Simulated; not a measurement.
## Electronic structure of H$_{2}$Si···H$_{2}$O in real space

Input file:

```
crystal:
  periodic: [false, false, false]
  atoms:
    - { symbol: Si, position_ang: [0.0, 0.0, 0.0] }
    - { symbol: O, position_ang: [1.0382, 0.0, 1.5673] }
    - { symbol: H, position_ang: [0.1287, -0.2814, 1.9044] }
    - { symbol: H, position_ang: [1.629, 0.0, 0.3193] }
    - { symbol: H, position_ang: [-0.6877, 1.1914, -0.4862] }
    - { symbol: H, position_ang: [-0.6877, -1.1914, -0.4862] }
basis:
  gaussian: { orbitals: def2-SVP }
hamiltonian:
  xc: r2scanh
relax:
  f_tol: 0.15
  max_steps: 25
  restrain:
    - { distance: [1, 3], at: 1.01, k: 30.0 }
    - { distance: [0, 1], at: 2.88, k: 30.0 }
    - { distance: [0, 3], at: 2.66, k: 30.0 }
output:
  orbitals: {}
```

Command:

```sh
dft run input.yaml --threads 1 --pin off --max-ram 2048MiB --backend cpu --events-out ev --progress --plain --runs-dir out
```

The fields are those of the run's last geometry, not of the input's.

Not at a stationary point (largest force 1.2 eV/Å).

The calculation used an electronic-structure code, RKS r2SCANh/def2-SVP.

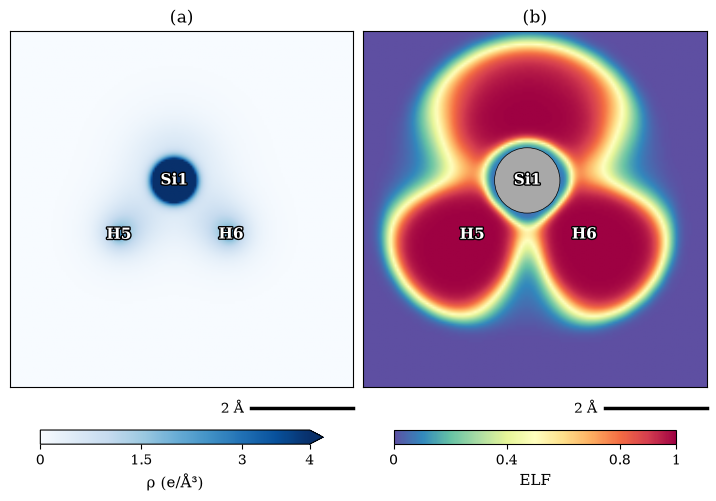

Figure 1. (a) electron density; (b) electron localisation function on the plane of atoms H5, Si1 and H6. Grey discs cover the atomic cores in the ELF map.

Interpret the plot.

Answer.
- The section cuts through Si and H sites.
- Si–H (1.52 Å): the density is about 0.73 e/Å³ at the midpoint; the ELF climbs to about 1 towards the hydrogen, as it does in any bond to H.
- The ELF also peaks beside Si1, away from the bonds: lone-pair regions.

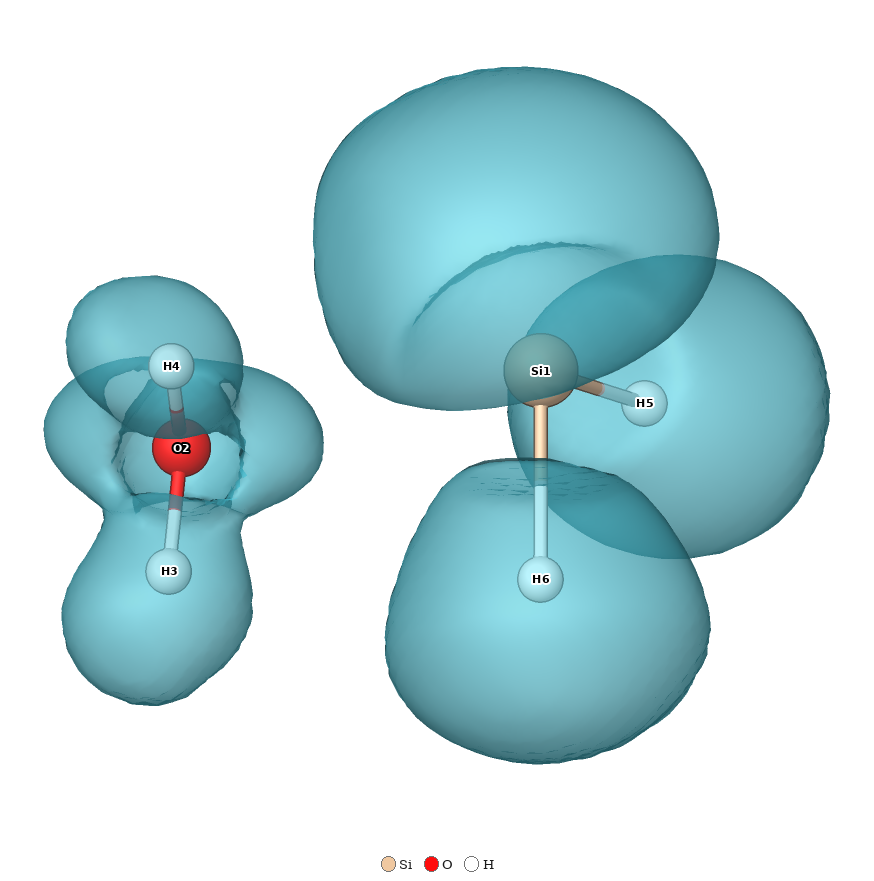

Figure 2. Isosurface of the electron localisation function at 0.8 (cyan), seen at a tilt. Only the valence region is drawn (cores and ρ < 0.01 e/Å³ removed).

Where are the electrons localised?

Answer. The surface consists of two regions around hydrogen nuclei, one lobe on Si, pointing away from the bonds (lone pairs) and one joined region spread over several atoms (H, O), in which their bonds and any lone pairs are merged. Profiles from the grid: Si1···O2 (2.85 Å): the ELF is about 0.10 at the midpoint. O–H (0.97 Å): the ELF climbs to about 1 towards the hydrogen (an ordinary covalent bond to hydrogen).

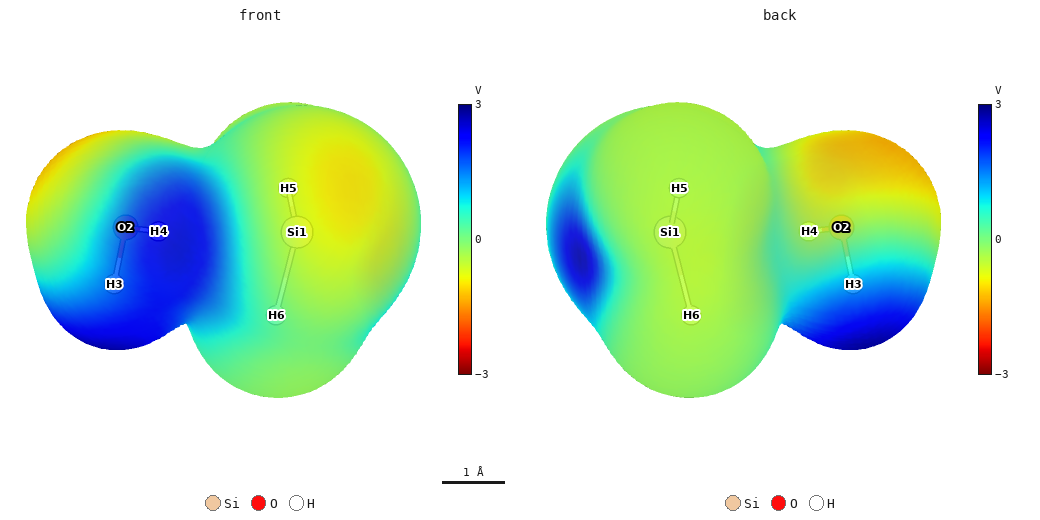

Figure 3. The electrostatic potential painted on the density surface at 0.002 e/bohr³, seen from the front and from behind; the colour scale runs from red (negative) to blue (positive).

Where is the surface potential most negative and most positive?

Answer. The most negative region (about −1.3 V) lies over O2, the most positive (about +2.7 V) over H3. O2 is a likely acceptor of a hydrogen bond.

The r2SCANh/def2-SVP relaxation behind this (6 atoms in its input) needed 20 s of wall time on one thread of Arm Neoverse V2, with a peak memory of 0.12 GiB. The host was shared, so the time is rough. The program was a development build.
